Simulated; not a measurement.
**C$_{2}$H$_{8}$AlBClF$_{2}$N: density, localisation and related maps**

```xyz
16

Al   -0.8367   -0.1687   -0.1653
C     0.2976   -1.1133    1.2122
C    -0.6410   -0.7099   -2.0227
Cl   -2.7875    0.1289    0.6435
B     1.1569    0.9439    0.8782
N     0.0596    1.6001    0.0966
F     2.2600    0.6602    0.1848
F     1.2540    1.2181    2.1739
H     1.3728   -1.2897    1.2594
H    -0.0913   -2.0788    0.8430
H    -0.0859   -0.9949    2.2263
H     0.4076   -0.7061   -2.3376
H    -1.1963   -0.0525   -2.6985
H    -1.0212   -1.7231   -2.1841
H    -0.5194    2.2284    0.6420
H     0.3707    2.0574   -0.7519
```

A transition-state structure; geometry: PBE0-D4/def2-TZVP.

Method: RKS PBE0-D4/def2-TZVPP.

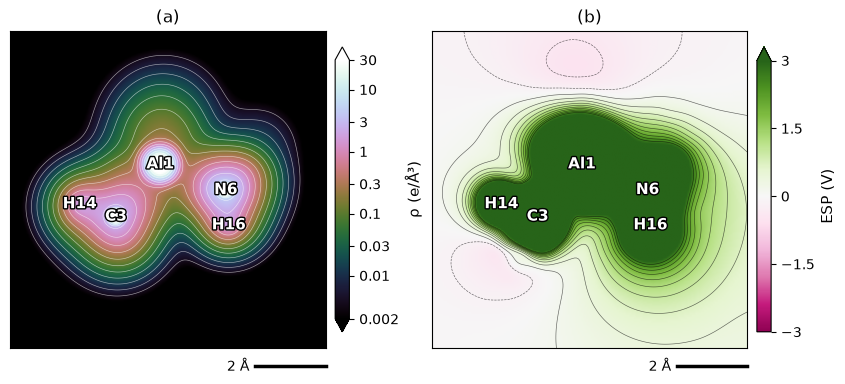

Figure 1. (a) electron density; (b) molecular electrostatic potential on the plane of atoms C3, Al1 and N6.

> Interpret the plot.

The section cuts through Al, C, N and H sites.
C–Al (1.94 Å): ρ is about 0.74 e/Å³ halfway.
Al–N (2.00 Å): ρ at the midpoint is about 0.54 e/Å³.
N–H (1.01 Å): ρ is about 2.9 e/Å³ halfway.
In this plane, outside the dense part of the molecule, the potential is most negative (−0.5 V) near Cl4, which lies off the plane.

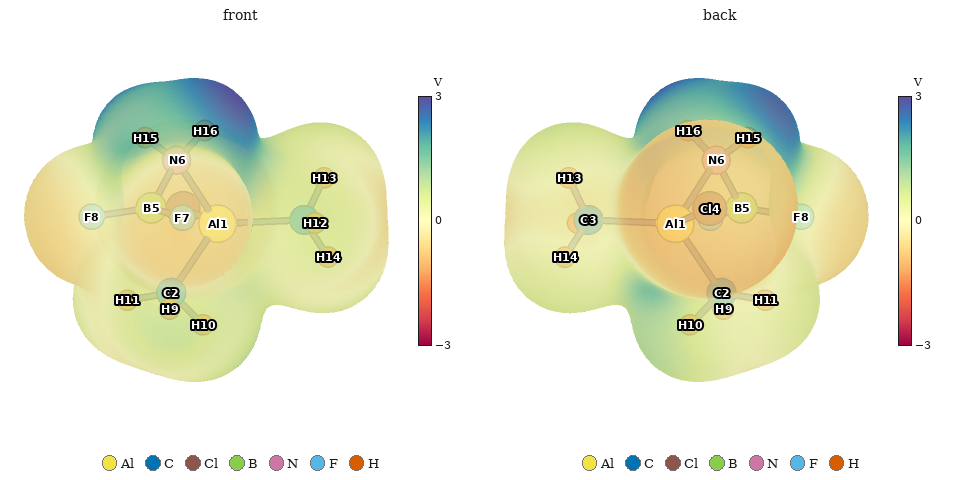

Figure 2. The electrostatic potential painted on the density surface at 0.002 e/bohr³, seen from the front and from behind; the colour scale runs from red (negative) to blue (positive).

> Describe the electrostatic potential map.

The most negative region (about −0.9 V) lies over Cl4, the most positive (about +2.9 V) over H16.

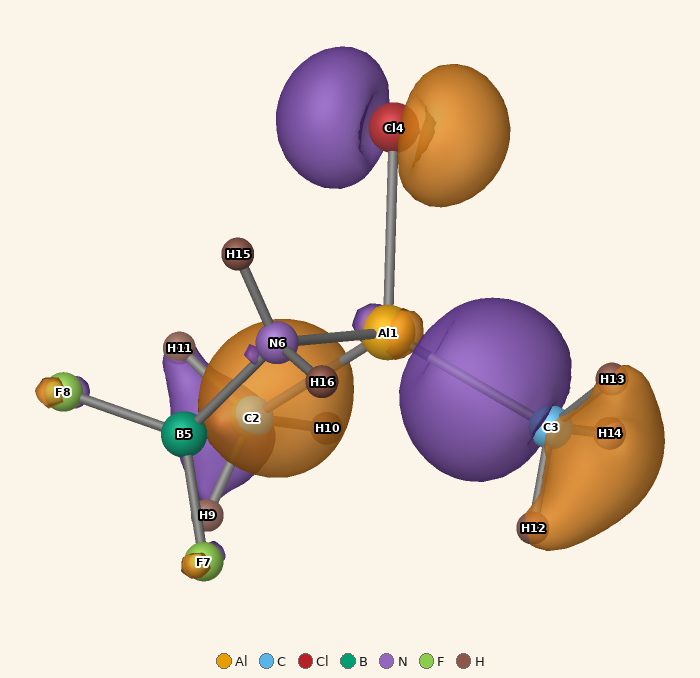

Figure 3. The HOMO at ±0.15 Å⁻³ᐟ² (orange and purple are the two phases), seen from one side.

> What is the character of this orbital?

Its weight (Hirshfeld) is mainly on C3 (about 30 %), Cl4 (about 20 %), C2 (about 15 %) and Al1 (about 15 %). Its energy is −7.93 eV.

The PBE0-D4/def2-TZVPP run behind this (16 atoms in its input) needed 11 s of wall time on one NVIDIA H100 GPU, with 4 threads of AMD EPYC 7R13. Command: `dft run in.yaml --threads 4 --pin off --events-out ev --progress --plain --max-ram 66560MiB --backend cuda --devices 0, --max-vram 37GiB`. The host and GPU were shared with other jobs. The program was a development build.
